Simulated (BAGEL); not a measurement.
**doublet CH3BF2O+ at 4 levels**

Wanted: a comparison of 4 runs (UHF/STO-3G, UHF/3-21G, ROHF/6-31G*, UHF/6-31G*) of doublet CH3BF2O+. 

Program for the calculation: BAGEL 1.2.2.

## Step 1: The system as given

The species is CH3BF2O+ (8 atoms), meant as a doublet with charge +1. As SMILES of the parent species, `OCB(F)F`. Geometry: relaxed at GFN2-xTB. This is one conformer, not always the lowest. That shape belongs to the parent species and isn't relaxed for this state.

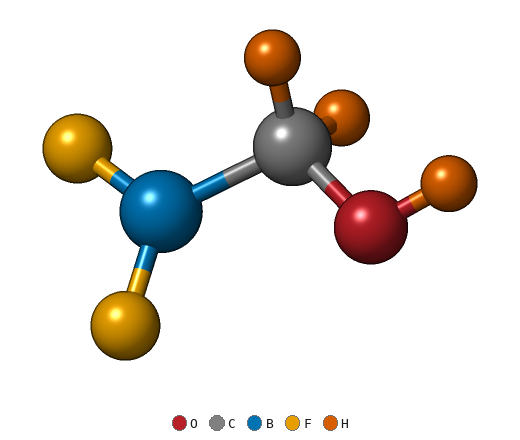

The structure, seen from a chosen angle (oxygen red, carbon grey, boron blue, fluorine amber, hydrogen orange).

## Step 2: The energy at UHF/STO-3G (density fitting with qzvpp-jkfit) (run 1)

input.json reads:

```json
{ "bagel" : [

{
  "title" : "molecule",
  "basis" : "sto-3g",
  "df_basis" : "qzvpp-jkfit",
  "angstrom" : "true",
  "geometry" : [
    { "atom" : "O", "xyz" : [      -1.194280,      -0.826910,       0.363320 ] },
    { "atom" : "C", "xyz" : [      -0.272510,       0.244210,       0.281950 ] },
    { "atom" : "B", "xyz" : [       0.974390,      -0.093080,      -0.646240 ] },
    { "atom" : "F", "xyz" : [       1.926320,       0.802610,      -0.822780 ] },
    { "atom" : "F", "xyz" : [       1.159350,      -1.215560,      -1.289860 ] },
    { "atom" : "H", "xyz" : [      -1.925690,      -0.571930,       0.936870 ] },
    { "atom" : "H", "xyz" : [      -0.765780,       1.149030,      -0.107450 ] },
    { "atom" : "H", "xyz" : [       0.098190,       0.511620,       1.284190 ] }
  ]
},

{ "title" : "uhf", "charge" : 1, "nopen" : 1 },

{ "title" : "print", "file" : "orbitals.molden", "orbitals" : "true" }

]}
```

Command:

```sh
$ BAGEL_NUM_THREADS=1 BAGEL input.json > input.out
```

Output:

```text
* using 1 threads per process

  ===============================================================
  ===============================================================

  *** Geometry ***

  { "atom" : "O", "xyz" : [     -2.256862,     -1.562633,      0.686575 ] },
  { "atom" : "C", "xyz" : [     -0.514969,      0.461490,      0.532808 ] },
  { "atom" : "B", "xyz" : [      1.841330,     -0.175896,     -1.221217 ] },
  { "atom" : "F", "xyz" : [      3.640217,      1.516713,     -1.554829 ] },
  { "atom" : "F", "xyz" : [      2.190854,     -2.297075,     -2.437482 ] },
  { "atom" : "H", "xyz" : [     -3.639027,     -1.080791,      1.770428 ] },
  { "atom" : "H", "xyz" : [     -1.447114,      2.171352,     -0.203051 ] },
  { "atom" : "H", "xyz" : [      0.185552,      0.966822,      2.426767 ] },

  Number of auxiliary basis functions:      435

  Since a DF basis is specified, we compute 2- and 3-index integrals:
    o Being stored without compression. Storage requirement is 0.003 GB

  Number of basis functions:       28
  Number of electrons      :       40

    * METHOD: MOLECULE                             0.13

  *** Open-shell HF ***

  === Nuclear Repulsion ===
   166.2669820064

      * DIIS with orbital gradients will be used.

  === UHF iteration (sto-3g) ===
      0       -333.10876055          0.04832257           0.03
      1       -333.26307640          0.01673142           0.03
      2       -333.28206706          0.00592591           0.03
      3       -333.28573733          0.00295196           0.03
      4       -333.28748808          0.00046558           0.03
      5       -333.28753099          0.00017284           0.03
      6       -333.28754200          0.00003566           0.03
      7       -333.28754473          0.00001100           0.03
      8       -333.28754560          0.00000666           0.03
      9       -333.28754588          0.00000460           0.03
     10       -333.28754591          0.00000323           0.03
     11       -333.28754591          0.00000228           0.03
     12       -333.28754592          0.00000099           0.03
     13       -333.28754593          0.00000029           0.03
     14       -333.28754593          0.00000012           0.03
     15       -333.28754593          0.00000006           0.03
     16       -333.28754593          0.00000003           0.03
     17       -333.28754593          0.00000001           0.03
     18       -333.28754593          0.00000001           0.03
    * SCF iteration converged.

    * S^2 (UHF) is 0.7574

    * Permanent dipole moment:
           (    2.864008,    -0.248271,    -1.902422) a.u.

    * METHOD: UHF                                  0.66

    * METHOD: PRINT                                0.00

  ===============================================================
```

Wall time 0.95 s (1 thread of Arm Neoverse V2, shared host).

## Step 3: The energy at UHF/3-21G (density fitting with qzvpp-jkfit) (run 2)

Edit input.json of step 2 so:

```diff
@@ -4,5 +4,5 @@
   "title" : "molecule",
-  "basis" : "sto-3g",
+  "basis" : "3-21g",
   "df_basis" : "qzvpp-jkfit",
-  "angstrom" : "true",
+  "angstrom" : true,
   "geometry" : [
@@ -21,3 +21,3 @@
 
-{ "title" : "print", "file" : "orbitals.molden", "orbitals" : "true" }
+{ "title" : "print", "file" : "orbitals.molden", "orbitals" : true }
```

Command:

```sh
$ BAGEL_NUM_THREADS=1 BAGEL input.json > input.out
```

Output:

```text
* using 1 threads per process

  ===============================================================
  ===============================================================

  *** Geometry ***

  { "atom" : "O", "xyz" : [     -2.256862,     -1.562633,      0.686575 ] },
  { "atom" : "C", "xyz" : [     -0.514969,      0.461490,      0.532808 ] },
  { "atom" : "B", "xyz" : [      1.841330,     -0.175896,     -1.221217 ] },
  { "atom" : "F", "xyz" : [      3.640217,      1.516713,     -1.554829 ] },
  { "atom" : "F", "xyz" : [      2.190854,     -2.297075,     -2.437482 ] },
  { "atom" : "H", "xyz" : [     -3.639027,     -1.080791,      1.770428 ] },
  { "atom" : "H", "xyz" : [     -1.447114,      2.171352,     -0.203051 ] },
  { "atom" : "H", "xyz" : [      0.185552,      0.966822,      2.426767 ] },

  Number of auxiliary basis functions:      435

  Since a DF basis is specified, we compute 2- and 3-index integrals:
    o Being stored without compression. Storage requirement is 0.009 GB

  Number of basis functions:       51
  Number of electrons      :       40

    * METHOD: MOLECULE                             0.13

  *** Open-shell HF ***

  === Nuclear Repulsion ===
   166.2669820064

      * DIIS with orbital gradients will be used.

  === UHF iteration (3-21g) ===
      0       -335.72418388          0.05950395           0.07
      1       -335.88665254          0.03834365           0.05
      2       -335.93511578          0.02203566           0.06
      3       -335.95884326          0.00469458           0.06
      4       -335.96564331          0.00187484           0.07
      5       -335.96659076          0.00061510           0.06
      6       -335.96671599          0.00012763           0.06
      7       -335.96672777          0.00004566           0.06
      8       -335.96673030          0.00001838           0.06
      9       -335.96673170          0.00000983           0.06
[... 11 lines of this table left out ...]
     21       -335.96673279          0.00000002           0.06
     22       -335.96673279          0.00000001           0.06
     23       -335.96673279          0.00000001           0.06
     24       -335.96673279          0.00000001           0.06
    * SCF iteration converged.

    * S^2 (UHF) is 0.7583

    * Permanent dipole moment:
           (    3.158445,    -0.583272,    -2.241410) a.u.

    * METHOD: UHF                                  1.65

    * METHOD: PRINT                                0.00

  ===============================================================
```

It took 1.9 s on 1 thread of Arm Neoverse V2, shared host.

Run 3 isn't shown in full; the table further down has it.

## Step 4: A single-point energy at UHF/6-31G(d) (density fitting with qzvpp-jkfit, spherical functions) (run 4)

input.json reads:

```json
{ "bagel" : [

{
  "title" : "molecule",
  "basis" : "6-31gs.json",
  "df_basis" : "qzvpp-jkfit",
  "angstrom" : true,
  "geometry" : [
    { "atom" : "O", "xyz" : [   -1.194280,   -0.826910,    0.363320 ] },
    { "atom" : "C", "xyz" : [   -0.272510,    0.244210,    0.281950 ] },
    { "atom" : "B", "xyz" : [    0.974390,   -0.093080,   -0.646240 ] },
    { "atom" : "F", "xyz" : [    1.926320,    0.802610,   -0.822780 ] },
    { "atom" : "F", "xyz" : [    1.159350,   -1.215560,   -1.289860 ] },
    { "atom" : "H", "xyz" : [   -1.925690,   -0.571930,    0.936870 ] },
    { "atom" : "H", "xyz" : [   -0.765780,    1.149030,   -0.107450 ] },
    { "atom" : "H", "xyz" : [    0.098190,    0.511620,    1.284190 ] }
  ]
},
{
  "title" : "uhf",
  "charge" : 1,
  "nopen" : 1
},
{
  "title" : "print",
  "file" : "orbitals.molden",
  "orbitals" : true
}

]}
```

The basis set 6-31G* is read from a file made from the Basis Set Exchange's data (not shown).

Command:

```sh
$ BAGEL_NUM_THREADS=1 BAGEL input.json > input.out
```

Output:

```text
* using 1 threads per process

  ===============================================================
  ===============================================================

  *** Geometry ***

  { "atom" : "O", "xyz" : [     -2.256862,     -1.562633,      0.686575 ] },
  { "atom" : "C", "xyz" : [     -0.514969,      0.461490,      0.532808 ] },
  { "atom" : "B", "xyz" : [      1.841330,     -0.175896,     -1.221217 ] },
  { "atom" : "F", "xyz" : [      3.640217,      1.516713,     -1.554829 ] },
  { "atom" : "F", "xyz" : [      2.190854,     -2.297075,     -2.437482 ] },
  { "atom" : "H", "xyz" : [     -3.639027,     -1.080791,      1.770428 ] },
  { "atom" : "H", "xyz" : [     -1.447114,      2.171352,     -0.203051 ] },
  { "atom" : "H", "xyz" : [      0.185552,      0.966822,      2.426767 ] },

  Number of auxiliary basis functions:      435

  Since a DF basis is specified, we compute 2- and 3-index integrals:
    o Being stored without compression. Storage requirement is 0.020 GB

  Number of basis functions:       76
  Number of electrons      :       40

    * METHOD: MOLECULE                             0.18

  *** Open-shell HF ***

  === Nuclear Repulsion ===
   166.2669820064

      * DIIS with orbital gradients will be used.

  === UHF iteration (6-31gs.json) ===
      0       -337.46344678          0.05067227           0.10
      1       -337.64990620          0.03475679           0.10
      2       -337.72084876          0.02161427           0.10
      3       -337.77005582          0.00400153           0.10
      4       -337.77879498          0.00243159           0.10
      5       -337.78320006          0.00100951           0.10
      6       -337.78399845          0.00012785           0.09
      7       -337.78401755          0.00005874           0.09
      8       -337.78402373          0.00001839           0.10
      9       -337.78402699          0.00000778           0.10
     10       -337.78402807          0.00000397           0.10
     11       -337.78402851          0.00000172           0.09
     12       -337.78402857          0.00000076           0.10
     13       -337.78402857          0.00000033           0.10
     14       -337.78402857          0.00000011           0.10
     15       -337.78402857          0.00000006           0.10
     16       -337.78402857          0.00000004           0.10
     17       -337.78402857          0.00000003           0.10
     18       -337.78402857          0.00000002           0.10
     19       -337.78402857          0.00000002           0.09
     20       -337.78402857          0.00000001           0.10
    * SCF iteration converged.

    * S^2 (UHF) is 0.7606

    * Permanent dipole moment:
           (    3.039062,    -0.421446,    -2.092038) a.u.

    * METHOD: UHF                                  2.19

    * METHOD: PRINT                                0.01

  ===============================================================
```

Run time: 2.5 s. Hardware: 1 thread of Arm Neoverse V2, shared host; peak memory 0.095 GiB.

## Step 5: All runs side by side

```
run                                                                level  energy (Eh)   ⟨S²⟩  wall time
  1                        UHF/STO-3G (density fitting with qzvpp-jkfit)  -333.287546  0.757     0.95 s
  2                         UHF/3-21G (density fitting with qzvpp-jkfit)  -335.966733  0.758      1.9 s
  3  ROHF/6-31G* (density fitting with qzvpp-jkfit, spherical functions)  -337.778525  0.750      2.4 s
  4   UHF/6-31G* (density fitting with qzvpp-jkfit, spherical functions)  -337.784029  0.761      2.5 s
```

## Step 6: What came out

| quantity | value |
| --- | --- |
| run 4: total energy | -337.78403 Eh |
| run 4: ⟨S²⟩ | 0.761 |

**Reading.** In run 1 the basis is minimal, so the values are rough. All runs together took 7.8 s, the longest 2.5 s.
